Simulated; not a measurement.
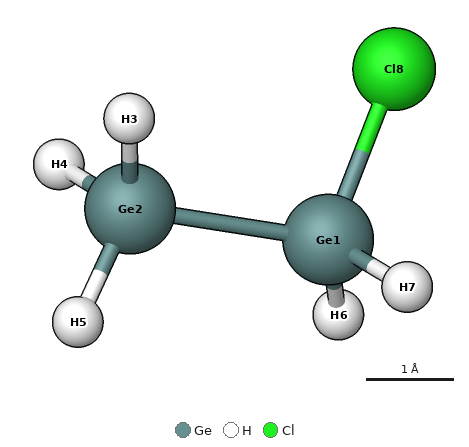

The starting structure (ball-and-stick view, seen at a tilt; atoms are numbered from 1 in the order of the input). Sticks mark near contacts. Bond lengths as drawn: Cl–Ge 2.18 Å, Ge–Ge 2.43 Å and Ge–H 1.53 Å.

Nudged elastic band of Ge₂H₅Cl

System: Ge₂H₅Cl.
Method: RKS BHLYP-D4/def2-SVP.

It belongs to a series of runs on one base structure; here: band between the two ends. Figures and captions count atoms from 1; the log counts them from 0 in places.

## What the program printed
```
Engine: dft, aarch64-unknown-linux-gnu
Functional definition: BHLYP
  parameter a = 0.5
  exchange = (1 - a)*b88_x + a*exact_x
  correlation = lyp_c
1124 factors; integrals over basis functions are off by at most 3.6e-4 eV
mean field evaluation 1: about -125621.8597 eV, gradient 1.6e1 eV
mean field evaluation 2: about -125622.0486 eV, gradient 1.4e1 eV
mean field evaluation 4: about -125622.3470 eV, gradient 4.2e-1 eV
mean field evaluation 8: about -125622.3478 eV, gradient 5.0e-3 eV
mean field -125622.34783707 eV, -4616.5361331268 hartree, gradient 3.8e-5 eV, S^2 0.000000; 0 other end points of the search recorded, 0 dependent functions left out
the calculation of the forces begins
reference -125622.34802250 eV, -4616.5361399410 hartree; 43, 43 occupied and 64, 64 virtual orbitals, 1124 factors
1124 factors; integrals over basis functions are off by at most 7.9e-4 eV
mean field evaluation 16: about -125621.1110 eV, gradient 1.3e0 eV
mean field -125621.13125966 eV, -4616.4914247315 hartree, gradient 1.5e-5 eV, S^2 0.000000; 0 other end points of the search recorded, 0 dependent functions left out
[... from here on the field's lines of each further geometry are left out, up to the last ...]
NEB iter   1: max|band force component| = 5.965e1 eV/Å  barrier→ = 23.1312 eV  barrier← = 21.9397 eV  Δτ_max = 0.2000 Å  (238 SCF iters)
NEB iter   2: max|band force component| = 1.834e1 eV/Å  barrier→ = 8.3140 eV  barrier← = 7.1225 eV  Δτ_max = 0.1993 Å  (216 SCF iters)
NEB iter   3: max|band force component| = 1.217e1 eV/Å  barrier→ = 4.8542 eV  barrier← = 3.6627 eV  Δτ_max = 0.2000 Å  (208 SCF iters)
NEB iter   4: max|band force component| = 5.715e0 eV/Å  barrier→ = 2.4970 eV  barrier← = 1.3056 eV  Δτ_max = 0.1993 Å  (202 SCF iters)
NEB iter   5: max|band force component| = 2.423e0 eV/Å  barrier→ = 2.2194 eV  barrier← = 1.0280 eV  Δτ_max = 0.2000 Å  (208 SCF iters)
NEB iter   6: max|band force component| = 1.653e0 eV/Å  barrier→ = 2.1763 eV  barrier← = 0.9848 eV  Δτ_max = 0.1995 Å  (199 SCF iters)
NEB iter   7: max|band force component| = 1.935e0 eV/Å  barrier→ = 2.1031 eV  barrier← = 0.9117 eV  Δτ_max = 0.1023 Å  (202 SCF iters)
NEB iter   8: max|band force component| = 1.720e0 eV/Å  barrier→ = 1.9296 eV  barrier← = 0.7381 eV  Δτ_max = 0.1005 Å  (200 SCF iters)
NEB iter   9: max|band force component| = 1.289e0 eV/Å  barrier→ = 1.9994 eV  barrier← = 0.8079 eV  Δτ_max = 0.1002 Å  (202 SCF iters)
NEB iter  10: max|band force component| = 5.622e-1 eV/Å  barrier→ = 2.0587 eV  barrier← = 0.8673 eV  Δτ_max = 0.0998 Å  (197 SCF iters)
NEB iter  11: max|band force component| = 5.313e-1 eV/Å  barrier→ = 2.0549 eV  barrier← = 0.8635 eV  CI = image 3  Δτ_max = 0.2000 Å  (200 SCF iters)
NEB iter  12: max|band force component| = 4.715e0 eV/Å  barrier→ = 2.7056 eV  barrier← = 1.5141 eV  CI = image 5  Δτ_max = 0.1025 Å  (204 SCF iters)
NEB iter  13: max|band force component| = 4.808e0 eV/Å  barrier→ = 2.3899 eV  barrier← = 1.1985 eV  CI = image 5  Δτ_max = 0.1985 Å  (202 SCF iters)
NEB iter  14: max|band force component| = 2.348e0 eV/Å  barrier→ = 1.9625 eV  barrier← = 0.7710 eV  CI = image 3  Δτ_max = 0.2000 Å  (210 SCF iters)
NEB iter  15: max|band force component| = 9.739e-1 eV/Å  barrier→ = 2.1193 eV  barrier← = 0.9278 eV  CI = image 3  Δτ_max = 0.2000 Å  (202 SCF iters)
NEB iter  16: max|band force component| = 6.307e-1 eV/Å  barrier→ = 2.0847 eV  barrier← = 0.8932 eV  CI = image 3  Δτ_max = 0.1516 Å  (201 SCF iters)
NEB iter  17: max|band force component| = 4.746e-1 eV/Å  barrier→ = 2.1143 eV  barrier← = 0.9229 eV  CI = image 3  Δτ_max = 0.0459 Å  (205 SCF iters)
NEB iter  18: max|band force component| = 1.494e-1 eV/Å  barrier→ = 2.1117 eV  barrier← = 0.9202 eV  CI = image 3  Δτ_max = 0.0148 Å  (190 SCF iters)
NEB iter  19: max|band force component| = 6.552e-2 eV/Å  barrier→ = 2.1110 eV  barrier← = 0.9195 eV  CI = image 3  Δτ_max = 0.0147 Å  (168 SCF iters)
the calculation of the forces begins
reference -125621.11959020 eV, -4616.4909958868 hartree; 43, 43 occupied and 64, 64 virtual orbitals, 1124 factors
1124 factors; integrals over basis functions are off by at most 6.4e-4 eV
mean field -125620.23960368 eV, -4616.4586569787 hartree, gradient 1.4e-5 eV, S^2 0.000000; 1 other end points of the search recorded, 0 dependent functions left out
the calculation of the forces begins
reference -125620.23978130 eV, -4616.4586635062 hartree; 43, 43 occupied and 64, 64 virtual orbitals, 1124 factors
NEB iter  20: max|band force component| = 2.379e-2 eV/Å  barrier→ = 2.1106 eV  barrier← = 0.9191 eV  CI = image 3  Δτ_max = 0.0000 Å  (354 SCF iters)
```

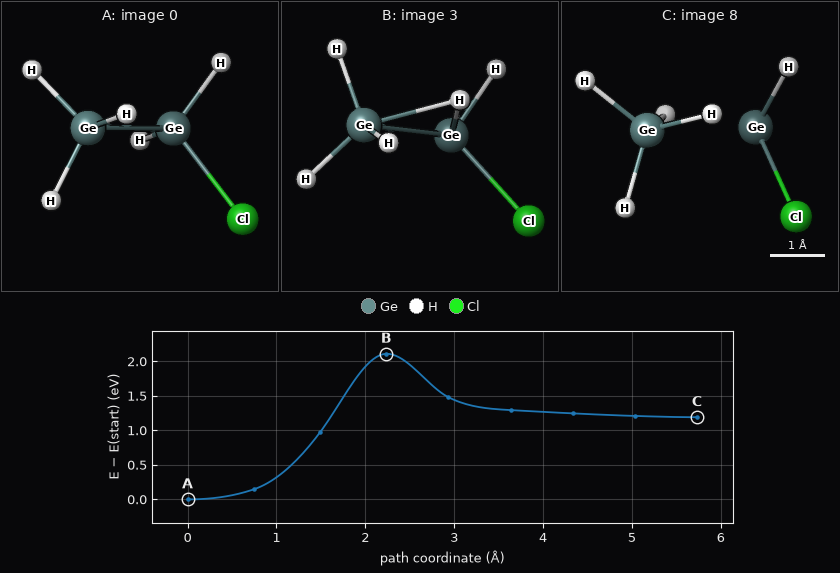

Images of the last band (counted from 0; ball-and-stick, seen at a tilt) above the energy along the path; the line is a cubic interpolation that uses the forces. The highest image is number 3, 2.111 eV above the start and 0.919 eV above the end (the climbing image); the end lies 1.191 eV above the start. The path is 5.73 Å long. The band converged in 20 iterations.

```
Total energy: -125620.49502453 eV, -4616.4680435218 hartree
Atom 0 at    -0.377038     0.164865     0.249966 Å, force     0.025611     0.017660     0.001383 eV/Å
Atom 1 at     1.173477    -0.036325     2.217690 Å, force    -0.001525     0.000258     0.006842 eV/Å
Atom 2 at     0.227611    -0.467613     3.345459 Å, force    -0.007188    -0.006838    -0.000021 eV/Å
Atom 3 at     2.316837    -1.049186     2.149717 Å, force     0.001599     0.004185    -0.001940 eV/Å
Atom 4 at     1.651733     1.399408     2.406939 Å, force    -0.001514     0.001568     0.005437 eV/Å
Atom 5 at     1.337015     0.034257     0.328614 Å, force     0.000352    -0.004520    -0.012851 eV/Å
Atom 6 at    -0.003524     1.167897    -0.861026 Å, force    -0.010681    -0.004935    -0.001299 eV/Å
Atom 7 at    -0.644213    -1.760004    -0.774761 Å, force    -0.006656    -0.007378     0.002450 eV/Å
Dipole moment:     0.252717     0.360932     0.443365 e Å
this run last wrote the band of iteration 20 to [file]
```

## The last band as extended XYZ (Å, eV, eV/Å)
```
8
Properties=species:S:1:pos:R:3:forces:R:3 image=0 energy=-125622.60545
Ge    0.4263    0.0727   -0.0056    0.0125   0.0036   0.0217
Ge    1.0999   -0.0167    2.3227    0.0001   0.0073  -0.0094
H    -0.1285   -0.3047    3.1856   -0.0053   0.0062  -0.0018
H     2.1277   -1.1341    2.5041    0.0014  -0.0037  -0.0028
H     1.7202    1.3186    2.7458    0.0065   0.0035   0.0056
H     1.6018    0.1502   -0.9818   -0.0040   0.0019   0.0011
H    -0.5802    1.1829   -0.3130   -0.0029  -0.0036   0.0010
Cl   -0.5852   -1.8157   -0.3951   -0.0085  -0.0151  -0.0154
8
Properties=species:S:1:pos:R:3:forces:R:3 image=1 energy=-125622.45898
Ge    0.3050    0.0429    0.0513    0.1767  -0.0151  -0.0708
Ge    1.0290   -0.0246    2.3553   -0.0102   0.0079   0.0102
H     0.0569   -0.4293    3.4572   -0.0918   0.0296  -0.0343
H     2.1963   -1.0150    2.2936   -0.0200  -0.0091   0.1008
H     1.5944    1.3778    2.6109   -0.0051  -0.0086   0.0997
H     1.6895    0.0152   -0.5866    0.0962  -0.0080  -0.3546
H    -0.4637    1.2372   -0.5095   -0.1215  -0.0045   0.1585
Cl   -0.7256   -1.7508   -0.6096   -0.0244   0.0078   0.0905
8
Properties=species:S:1:pos:R:3:forces:R:3 image=2 energy=-125621.63125
Ge    0.0397    0.0687    0.1570    1.0800  -0.2169  -0.2379
Ge    1.0446   -0.0323    2.3393   -0.3266   0.0092   0.3058
H     0.1876   -0.4625    3.5085   -0.1095   0.0509   0.4160
H     2.2195   -1.0080    2.1486   -0.2746   0.0648   0.0047
H     1.6096    1.3887    2.4595   -0.0572  -0.0439   0.1187
H     1.5521    0.0162   -0.0604    0.5401  -0.0787  -0.9909
H    -0.2716    1.2429   -0.7519   -0.6486   0.1924   0.2633
Cl   -0.6995   -1.7604   -0.7379   -0.2035   0.0222   0.1203
8
Properties=species:S:1:pos:R:3:forces:R:3 image=3 energy=-125620.49485
Ge   -0.3770    0.1649    0.2500    0.0256   0.0177   0.0014
Ge    1.1735   -0.0363    2.2177   -0.0015   0.0003   0.0068
H     0.2276   -0.4676    3.3455   -0.0072  -0.0068   0.0000
H     2.3168   -1.0492    2.1497    0.0016   0.0042  -0.0019
H     1.6517    1.3994    2.4069   -0.0015   0.0016   0.0054
H     1.3370    0.0343    0.3286    0.0004  -0.0045  -0.0129
H    -0.0035    1.1679   -0.8610   -0.0107  -0.0049  -0.0013
Cl   -0.6442   -1.7600   -0.7748   -0.0067  -0.0074   0.0024
8
Properties=species:S:1:pos:R:3:forces:R:3 image=4 energy=-125621.12454
Ge   -0.7669    0.2813    0.1243   -0.4438   0.1463  -0.1555
Ge    1.3741   -0.0411    2.1977    0.2359  -0.0012  -0.0212
H     0.2315   -0.4711    3.1140   -0.0171  -0.0238  -0.2611
H     2.4973   -1.0619    2.2646    0.2256   0.0016   0.1381
H     1.7762    1.3966    2.4978    0.1195   0.0121   0.1162
H     1.1660   -0.0017    0.6293   -0.2081  -0.0256   0.3423
H     0.0681    1.0814   -0.9578    0.0763  -0.1163  -0.1084
Cl   -0.6642   -1.7301   -0.8071    0.0116   0.0070  -0.0503
8
Properties=species:S:1:pos:R:3:forces:R:3 image=5 energy=-125621.31080
Ge   -0.8817    0.3623   -0.1773   -0.0232   0.0121  -0.0253
Ge    1.4268   -0.0052    2.2732   -0.0038   0.0092   0.0183
H     0.1912   -0.4552    3.0426    0.0105  -0.0108  -0.0101
H     2.5082   -1.0788    2.2752    0.0180  -0.0072  -0.0087
H     1.9452    1.3311    2.7979    0.0148  -0.0098   0.0366
H     1.0489    0.2411    0.7918   -0.0166   0.0349   0.0115
H     0.1630    0.8479   -1.2686    0.0076  -0.0198  -0.0363
Cl   -0.7197   -1.7899   -0.6723   -0.0073  -0.0085   0.0140
8
Properties=species:S:1:pos:R:3:forces:R:3 image=6 energy=-125621.35841
Ge   -0.7819    0.3551   -0.4145    0.0072   0.0005  -0.0146
Ge    1.3388    0.0566    2.2893   -0.0053   0.0063  -0.0020
H     0.0727   -0.3861    3.0103   -0.0013  -0.0086  -0.0028
H     2.3227   -1.0916    2.1074   -0.0038  -0.0031  -0.0298
H     1.9860    1.2496    2.9909    0.0052  -0.0114   0.0213
H     0.9418    0.5652    0.8785   -0.0120   0.0331   0.0084
H     0.4087    0.5628   -1.4445    0.0051  -0.0183  -0.0084
Cl   -0.6070   -1.8582   -0.3548    0.0048   0.0014   0.0280
8
Properties=species:S:1:pos:R:3:forces:R:3 image=7 energy=-125621.39550
Ge   -0.5794    0.3249   -0.6424    0.0065  -0.0001  -0.0077
Ge    1.2274    0.1111    2.2813   -0.0031   0.0012  -0.0022
H     0.0001   -0.3613    3.0483    0.0029  -0.0066   0.0035
H     2.1470   -1.0347    1.8868   -0.0038   0.0045  -0.0219
H     1.9773    1.2018    3.0471    0.0021  -0.0053   0.0034
H     0.7106    0.7956    0.9797   -0.0163   0.0150   0.0074
H     0.8043    0.2563   -1.4178    0.0134  -0.0113   0.0041
Cl   -0.6053   -1.8404   -0.1202   -0.0016   0.0026   0.0133
8
Properties=species:S:1:pos:R:3:forces:R:3 image=8 energy=-125621.41397
Ge   -0.3554    0.2955   -0.7704    0.0006   0.0064   0.0041
Ge    1.1455    0.1460    2.2393    0.0039   0.0045   0.0027
H     0.0421   -0.4222    3.1207   -0.0029  -0.0021   0.0031
H     2.0519   -0.9283    1.6629    0.0033  -0.0041  -0.0013
H     1.9440    1.2300    2.9646   -0.0018   0.0015  -0.0014
H     0.4173    0.8872    1.0653   -0.0020  -0.0003  -0.0062
H     1.1608    0.0305   -1.1617    0.0000  -0.0024   0.0017
Cl   -0.7243   -1.7854   -0.0582   -0.0011  -0.0035  -0.0026
```

The run was set up as follows.

## Input
```yaml
crystal:
  periodic: [false, false, false]
  atoms:
    - { symbol: Ge, position_ang: [0.426286, 0.072721, -0.005647] }
    - { symbol: Ge, position_ang: [1.09995, -0.01671, 2.322688] }
    - { symbol: H, position_ang: [-0.128507, -0.304681, 3.185597] }
    - { symbol: H, position_ang: [2.127651, -1.134106, 2.504113] }
    - { symbol: H, position_ang: [1.720164, 1.318588, 2.745842] }
    - { symbol: H, position_ang: [1.601774, 0.150223, -0.981813] }
    - { symbol: H, position_ang: [-0.580246, 1.182947, -0.313037] }
    - { symbol: Cl, position_ang: [-0.585172, -1.815682, -0.395144] }
basis:
  gaussian: { orbitals: def2-SVP }
hamiltonian:
  xc: { name: BHLYP }
  dispersion: d4
neb:
  order_check: false
  images: 7
  f_tol: 0.05
  max_iterations: 60
  final_atoms:
    - { symbol: Ge, position_ang: [-0.35538716, 0.29546555, -0.77043451] }
    - { symbol: Ge, position_ang: [1.14551594, 0.14599176, 2.23928908] }
    - { symbol: H, position_ang: [0.04207104, -0.42216388, 3.12073901] }
    - { symbol: H, position_ang: [2.0518746, -0.92833819, 1.66294507] }
    - { symbol: H, position_ang: [1.9440318, 1.23003274, 2.96459585] }
    - { symbol: H, position_ang: [0.41733364, 0.88717866, 1.06533382] }
    - { symbol: H, position_ang: [1.16080532, 0.03048605, -1.16169907] }
    - { symbol: Cl, position_ang: [-0.72434518, -1.7853527, -0.05817025] }
  initial_path:
    images:
      - { positions_ang: [[0.426286, 0.072721, -0.005647], [1.09995, -0.01671, 2.322688], [-0.128507, -0.304681, 3.185597], [2.127651, -1.134106, 2.504113], [1.720164, 1.318588, 2.745842], [1.601774, 0.150223, -0.981813], [-0.580246, 1.182947, -0.313037], [-0.585172, -1.815682, -0.395144]] }
      - { positions_ang: [[0.32135385, 0.0542736, -0.00527244], [1.18026455, -0.01227865, 2.28634236], [-0.09074235, -0.33631093, 3.06091126], [2.2183639, -1.09833033, 2.55346853], [1.72546127, 1.34549169, 2.73330637], [1.63998125, 0.1126411, -0.71658297], [-0.61545743, 1.20296786, -0.36611791], [-0.69732503, -1.81515435, -0.48345621]] }
      - { positions_ang: [[0.21642171, 0.0358262, -0.00489788], [1.2605791, -0.00784729, 2.24999672], [-0.05297769, -0.36794086, 2.93622553], [2.30907679, -1.06255465, 2.60282406], [1.73075853, 1.37239537, 2.72077073], [1.6781885, 0.0750592, -0.45135293], [-0.65066887, 1.22298872, -0.41919881], [-0.80947807, -1.81462669, -0.57176842]] }
      - { positions_ang: [[0.11148956, 0.0173788, -0.00452331], [1.34089364, -0.00341594, 2.21365107], [-0.01521304, -0.39957078, 2.81153979], [2.39978969, -1.02677898, 2.65217959], [1.7360558, 1.39929906, 2.7082351], [1.71639575, 0.03747731, -0.1861229], [-0.6858803, 1.24300958, -0.47227972], [-0.9216311, -1.81409904, -0.66008063]] }
      - { positions_ang: [[0.00655741, -0.00106861, -0.00414875], [1.42120819, 0.00101541, 2.17730543], [0.02255161, -0.43120071, 2.68685406], [2.49050259, -0.99100331, 2.70153512], [1.74135307, 1.42620275, 2.69569947], [1.754603, -0.00010459, 0.07910713], [-0.72109173, 1.26303044, -0.52536062], [-1.03378414, -1.81357138, -0.74839284]] }
      - { positions_ang: [[-0.08392873, 0.07306493, -0.19572019], [1.35228513, 0.0372595, 2.19280134], [0.02743147, -0.4289415, 2.79532529], [2.38084559, -0.97533703, 2.44188761], [1.79202275, 1.37716025, 2.76292356], [1.42028566, 0.22171622, 0.32566381], [-0.25061747, 0.95489434, -0.68444524], [-0.9564244, -1.80651671, -0.57583719]] }
      - { positions_ang: [[-0.17441487, 0.14719847, -0.38729163], [1.28336207, 0.07350359, 2.20829726], [0.03231132, -0.4266823, 2.90379653], [2.27118859, -0.95967075, 2.1822401], [1.84269243, 1.32811775, 2.83014766], [1.08596832, 0.44353704, 0.57222048], [0.2198568, 0.64675825, -0.84352985], [-0.87906466, -1.79946204, -0.40328155]] }
      - { positions_ang: [[-0.26490102, 0.22133201, -0.57886307], [1.214439, 0.10974768, 2.22379317], [0.03719118, -0.42442309, 3.01226777], [2.1615316, -0.94400447, 1.92259259], [1.89336212, 1.27907525, 2.89737175], [0.75165098, 0.66535785, 0.81877715], [0.69033106, 0.33862215, -1.00261446], [-0.80170492, -1.79240737, -0.2307259]] }
      - { positions_ang: [[-0.35538716, 0.29546555, -0.77043451], [1.14551594, 0.14599176, 2.23928908], [0.04207104, -0.42216388, 3.12073901], [2.0518746, -0.92833819, 1.66294507], [1.9440318, 1.23003274, 2.96459585], [0.41733364, 0.88717866, 1.06533382], [1.16080532, 0.03048605, -1.16169907], [-0.72434518, -1.7853527, -0.05817025]] }
```

Launch command:
```bash
dft run input.yaml --threads 2 --pin off --max-ram 3072MiB --backend cpu --events-out ev --progress --plain --runs-dir out
```

## Results in brief

```json
{"quantity": "outcome", "value": "converged"}
{"quantity": "highest image above the start", "value": "2.111 eV"}
{"quantity": "highest image above the end", "value": "0.919 eV"}
{"quantity": "hardware", "value": "2 threads of Arm Neoverse V2, 24 GiB of memory available, shared host"}
{"quantity": "wall time", "value": "5.9 min (CPU time 11 min)"}
{"quantity": "peak memory", "value": "0.28 GiB"}
```

## Notes

Whether the highest image is a saddle point, and of what order, was not checked.
